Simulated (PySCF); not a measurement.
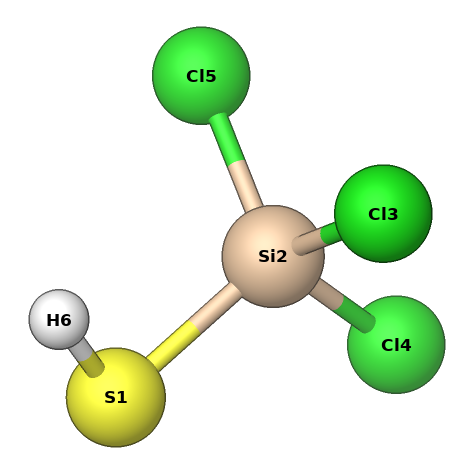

Atoms carry their numbers in the input. The geometry was computed by an optimisation with PBE0-D3(BJ)/def2-SVP. No frequency run is at hand to confirm it as a minimum.

How are the neighbours of atom 2 arranged?

Answer. Si2 has 4 neighbours (S1 at 2.11, Cl3 at 2.05, Cl4 at 2.04, Cl5 at 2.05 Å); the arrangement is tetrahedral.

How are the neighbours of atom 1 arranged?

Answer. S1 has 2 neighbours (Si2 at 2.11, H6 at 1.35 Å); the arrangement is bent.

The PBE0-D3(BJ)/def2-SVP geometry optimisation behind this (6 atoms in its input) took 13 s of wall time on one thread of Arm Neoverse V2, with a peak memory of 0.4 GiB. The host was shared with other jobs.
